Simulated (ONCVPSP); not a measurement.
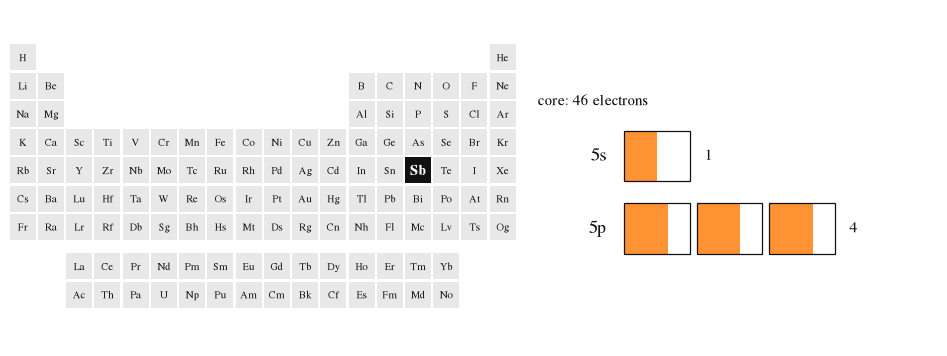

Fig. 1: Left, the place of antimony in the periodic table; right, the valence shells of the reference configuration: a box for each of the 2l + 1 orbitals, shaded by the share of the shell that is filled, with the electron count at the right.

# Pseudopotential generation for Sb

System: antimony (Sb, Z = 51), core [Kr] 4d10, reference valence 5s1 5p4, valence charge 5.
Method: ONCV potential, LDA (Perdew-Wang 92), scalar-relativistic, made with ONCVPSP 4.0.1.

**The input**
```
# ATOM AND REFERENCE CONFIGURATION
# atsym  z   nc   nv     iexc    psfile
  Sb 51.00    9    2  -001012      upf
#
#   n    l    f
    1    0    2.00
    2    0    2.00
    2    1    6.00
    3    0    2.00
    3    1    6.00
    3    2   10.00
    4    0    2.00
    4    1    6.00
    4    2   10.00
    5    0    1.00
    5    1    4.00
#
# PSEUDOPOTENTIAL AND OPTIMIZATION
# lmax
    1
#
#   l,   rc,      ep,       ncon, nbas, qcut
    0    1.85    0.00    3    8    3.20
    1    2.54    0.00    5    9    4.00
#
# LOCAL POTENTIAL
# lloc, lpopt,  rc(5),   dvloc0
    4    5    1.30    0.00
#
# VANDERBILT-KLEINMAN-BYLANDER PROJECTORs
# l, nproj, debl
    0    1    2.50
    1    1    3.30
#
# MODEL CORE CHARGE
# icmod, fcfact, rcfact
    1    0.70    0.00
#
# LOG DERIVATIVE ANALYSIS
# epsh1, epsh2, depsh
   -2.00    5.00    0.02
#
# OUTPUT GRID
# rlmax, drl
    6.00    0.01
#
# TEST CONFIGURATIONS
# ncnf
    4
# nvcnf
#   n    l    f
    2
    5    0    2.00
    5    1    3.00
#
    2
    5    0    2.00
    5    1    2.00
#
    2
    5    0    2.00
    5    1    1.00
#
    2
    5    0    1.00
    5    1    3.00
#
```

Run as:
```bash
oncvpsp.x < Sb.dat > Sb.out
```

**Output (extracts)**
```
ONCVPSP  (Optimized Norm-Conservinng Vanderbilt PSeudopotential)
scalar-relativistic version 4.0.1

#   n    l    f        energy (Ha)
    1    0    2.00    -1.1124857E+03
    2    0    2.00    -1.6936679E+02
    2    1    6.00    -1.5214391E+02
    3    0    2.00    -3.3228753E+01
    3    1    6.00    -2.7614084E+01
    3    2   10.00    -1.9020669E+01
    4    0    2.00    -5.5103826E+00
    4    1    6.00    -3.7868919E+00
    4    2   10.00    -1.2841209E+00
    5    0    1.00    -5.1042217E-01
    5    1    4.00    -2.0433649E-01

Reference configufation results
  iterations    24
  all-electron total energy (Ha)   -6.47566583D+03

Begin loop to  construct optimized pseudo wave functions
and semi-local pseudopoentials for all angular momenta

Calculating optimized projector #   1

 for l=   0

    Fraction of norm inside rc  0.356295
    Optimizing pswf for qcut=   3.21 a_B^-1,  ecut=   5.15 Ha
    Residual kinetic energy error=  4.74D-03 Ha

    Energy error per electron        Cutoff
         Ha          eV             Ha
         0.01000     0.27211        4.41
         0.00100     0.02721       16.58
         0.00010     0.00272       54.96
         0.00001     0.00027       99.54

Calculating optimized projector #   1

 for l=   1

    Fraction of norm inside rc  0.453647
    Optimizing pswf for qcut=   4.00 a_B^-1,  ecut=   8.00 Ha
    Residual kinetic energy error=  1.43D-04 Ha

    Energy error per electron        Cutoff
         Ha          eV             Ha
         0.01000     0.27211        1.91
         0.00100     0.02721        6.18
         0.00010     0.00272        9.37
         0.00001     0.00027       34.49

Construct Vanderbilt / Kleinmman-Bylander projectors

Model core correction analysis
  based on d2Exc/dn_idn_j

d2excae - all-electron derivatives

   -1.860623D-02   -1.239789D-02
   -1.239851D-02   -8.902172D-03

d2excps - pseudofunction derivatives with no core correction

   -3.371230D-02   -1.992705D-02
   -1.993199D-02   -1.286238D-02

rms 2nd derivative error    9.451431E-03

Polynomial model core charge

d2excps - pseudofunction derivatives with core correction

   -1.895367D-02   -1.269898D-02
   -1.269961D-02   -9.075756D-03

rms 2nd derivative error    2.881692E-04

Pseudoatom total energy   -5.254725

Diagnostic tests using Vanderbilt-Kleinman-Bylander pseudopotentials
  1 or more projectors used as specified by nproj input data

   l    rcore       rmatch      e in        delta e   norm test  slope test

   0   1.8530992   1.9093633  -0.5104222   0.0000858   1.0000464   1.0036881

   1   2.5444367   2.6216913  -0.2043365  -0.0000006   1.0000001   1.0000081

 Testing for bound ghosts
   n   l    E NL Schr. Eq   E Basis Diag.   E Cutoff

       0                       -4.463270     54.32  WARNING - GHOST(-)
   1   0       -0.510336       -0.507548     54.32

       1                       -0.489416     46.57  WARNING - GHOST(-)
   2   1       -0.204337       -0.202848     46.57

 Testing for highly-localized positive-energy ghosts
       l    <radius>/rc     E Basis Diag.   E Cutoff

Test configuration 0

   n   l     f        eae           eps        diff
   1   0  2.0000-1112.48569889
   2   0  2.0000 -169.36679384
   2   1  6.0000 -152.14391454
   3   0  2.0000  -33.22875271
   3   1  6.0000  -27.61408434
   3   2 10.0000  -19.02066926
   4   0  2.0000   -5.51038265
   4   1  6.0000   -3.78689193
   4   2 10.0000   -1.28412086
   5   0  1.0000   -0.51042217   -0.51033638    8.58D-05
   5   1  4.0000   -0.20433649   -0.20433711   -6.20D-07

    Total energies and differences
      AE_ref= -6.47566583D+03  AE_tst= -6.47566583D+03  dif=  0.00D+00
      PS_ref= -5.25472477D+00  PS_tst= -5.25472477D+00  dif= -1.33D-14
      PSP excitation error=  1.33D-14

Test configuration 1

   n   l     f        eae           eps        diff
   1   0  2.0000-1112.43179890
   2   0  2.0000 -169.31370645
   2   1  6.0000 -152.09100137
   3   0  2.0000  -33.17495119
   3   1  6.0000  -27.56032824
   3   2 10.0000  -18.96699558
   4   0  2.0000   -5.45710855
   4   1  6.0000   -3.73395521
   4   2 10.0000   -1.23324501
   5   0  2.0000   -0.48087633   -0.47817848    2.70D-03
   5   1  3.0000   -0.18347678   -0.18242089    1.06D-03

    Total energies and differences
      AE_ref= -6.47566583D+03  AE_tst= -6.47596762D+03  dif= -3.02D-01
      PS_ref= -5.25472477D+00  PS_tst= -5.55562154D+00  dif= -3.01D-01
      PSP excitation error= -8.87D-04

Test configuration 2

   n   l     f        eae           eps        diff
   1   0  2.0000-1112.75006273
   2   0  2.0000 -169.63032080
   2   1  6.0000 -152.40782430
   3   0  2.0000  -33.49107199
   3   1  6.0000  -27.87646736
   3   2 10.0000  -19.28309471
   4   0  2.0000   -5.77227502
   4   1  6.0000   -4.04897430
   4   2 10.0000   -1.54711822
   5   0  2.0000   -0.77002184   -0.76948905    5.33D-04
   5   1  2.0000   -0.44936726   -0.44941019   -4.29D-05

    Total energies and differences
      AE_ref= -6.47566583D+03  AE_tst= -6.47565470D+03  dif=  1.11D-02
      PS_ref= -5.25472477D+00  PS_tst= -5.24317884D+00  dif=  1.15D-02
      PSP excitation error= -4.19D-04

Test configuration 3

psatom: WARNING lschvkbb convergence error n,l,iter=   2   1  41
ea(ii),et,emin,emax -5.991102E-01 -6.112134E-01 -6.112134E-01 -6.112134E-01
run_config: WARNING for fully non-local PS atom, stg. 1
 WARNING no output for configuration 4

Test configuration 4

   n   l     f        eae           eps        diff
   1   0  2.0000-1112.80459437
   2   0  2.0000 -169.68405682
   2   1  6.0000 -152.46136634
   3   0  2.0000  -33.54556599
   3   1  6.0000  -27.93091230
   3   2 10.0000  -19.33745689
   4   0  2.0000   -5.82617708
   4   1  6.0000   -4.10251012
   4   2 10.0000   -1.59850626
   5   0  1.0000   -0.80056164   -0.80295333   -2.39D-03
   5   1  3.0000   -0.47290547   -0.47417778   -1.27D-03

    Total energies and differences
      AE_ref= -6.47566583D+03  AE_tst= -6.47533054D+03  dif=  3.35D-01
      PS_ref= -5.25472477D+00  PS_tst= -4.91876977D+00  dif=  3.36D-01
      PSP excitation error= -6.65D-04
```

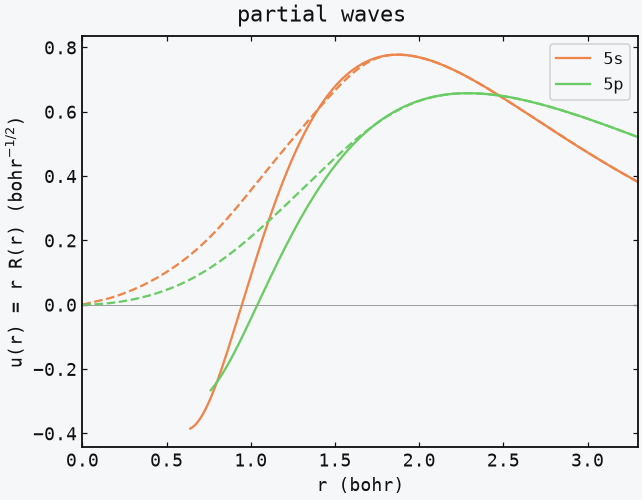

Fig. 2: All-electron valence functions (solid) with their pseudo partners (dashed). The innermost oscillations of some all-electron curves aren't drawn. Reference configuration 5s1 5p4.

- Matching radii: 5s at 1.85 bohr; 5p at 2.54 bohr. The curves merge smoothly, so the plot gives these only roughly.
- Nodes of the pseudo-waves: 5s has no node; 5p has no node. The potential isn't sound: its ghost test gives GHOST(-) flagged for s at -121.5 eV, p at -13.3 eV; no localised positive-energy state flagged.

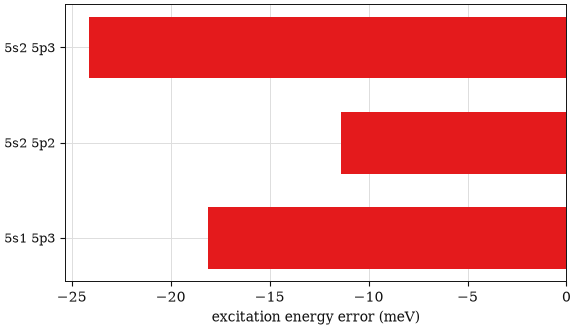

Fig. 3: Errors, all-electron minus pseudo, of the energies of valence configurations relative to the unpolarised reference 5s1 5p4. Not all tests gave a result: 1 of 4 tests not solved.

- Worst configuration: 5s2 5p3 (neutral): the error is -24 meV on an all-electron energy of -8.21 eV relative to the reference, or 0.29 %.
- Configurations within 10 meV and within 50 meV: 0 and 3 of 3.
- Errors in meV: 5s2 5p3: -24; 5s2 5p2: -11; 5s1 5p3: -18.

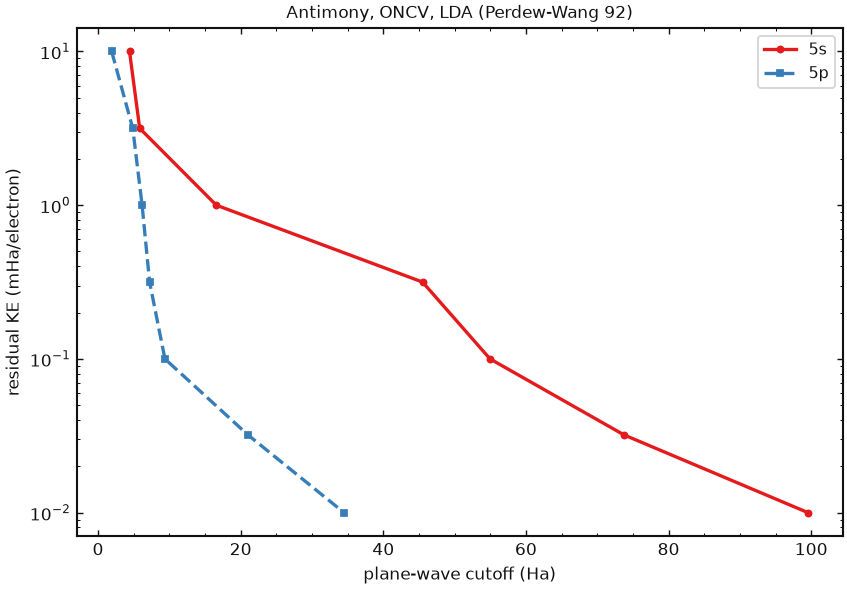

Fig. 4: Residual kinetic energy of the pseudo-waves (the first of each channel, and further valence shells) beyond the plane-wave cutoff, as the generator prints it.

- Hardest wave at 1 mHa per electron: 5s, with rc = 1.85 bohr and qcut = 3.2 1/bohr. The optimisation minimises, but can't always remove, the kinetic energy above qcut²/2 = 5.1 Ha, and a larger rc would as a rule soften the wave at some cost in transferability.
- Cutoffs for the occupied states: 17 Ha for 1 mHa and 55 Ha for 0.1 mHa per electron. The first is set by 5s.
- Cutoffs for 1 mHa per electron: 5s: 17 Ha; 5p: 6.2 Ha.

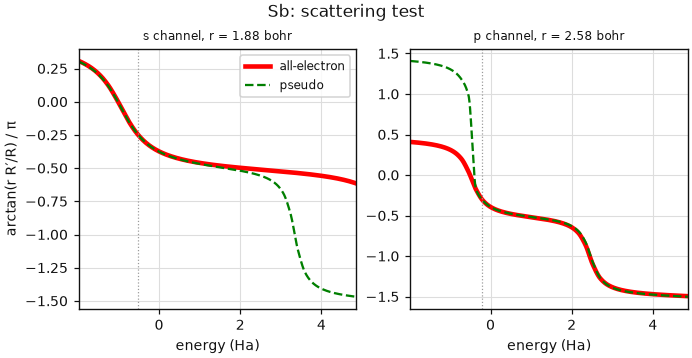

Fig. 5: Unwrapped phase arctan(r R′/R) in units of π against energy, all-electron (solid) and pseudo (dashed); the pseudo phase is matched to the all-electron one at the reference energy. Here R(r) is the radial function. A near-vertical step is a level narrower than the spacing of the points behind the curves. The dotted line marks the reference energy of the channel. Not drawn: d: not judged; f: not judged.

- Ghost states: Going away from the reference energies, the phases part by more than π/2 in: s at about 3.4 Ha (above its reference energy, pseudo phase lower); p at about -0.5 Ha (below its reference energy, pseudo phase higher, at the flagged ghost). Such a step is either a state that only one of the two atoms has or an ordinary level shifted in energy. The separate test gives: GHOST(-) flagged for s at -121.5 eV, p at -13.3 eV; no localised positive-energy state flagged. The other bound ghosts lie below the range of the plot.
- Range over which the phases agree within 0.05 rad: s: up to about 1.7 Ha; p: between about -0.4 and 2.0 Ha.

**Key numbers**

- outcome: generated, with a ghost state
- cutoffs needed: 17 Ha and 55 Ha (the cutoffs at which the residual kinetic energy of the hardest occupied pseudo-wave falls to 1 and 0.1 mHa per electron)
- ghost test: GHOST(-) flagged for s at -121.5 eV, p at -13.3 eV; no localised positive-energy state flagged
- configuration tests: 1 of 4 tests not solved
- rms error of d²Exc/dni dnj: 9.45 mHa without and 0.29 mHa with the model core
- largest excitation error among the tests solved: -24 meV (all-electron minus pseudo) for 5s2 5p3
- range over which the phases arctan(r R′/R) at the test radius agree within 0.05 rad (a looser test near the poles than one of phase shifts): s: up to about 1.7 Ha; p: between about -0.4 and 2.0 Ha; d: not judged, local potential alone; f: not judged, local potential alone
- hardware: 1 CPU thread, shared host
- wall time: 2.9 s

**Remarks**

The potential has a bound ghost state, so it can't be used as it stands. The scattering phases part by more than π/2 and stay apart in s from about 3.4 Ha: a level there is either far displaced or one that only the pseudo-atom has. Warnings of the program, in the generation or the tests: psatom: WARNING lschvkbb convergence error n,l,iter= 2 1 41.
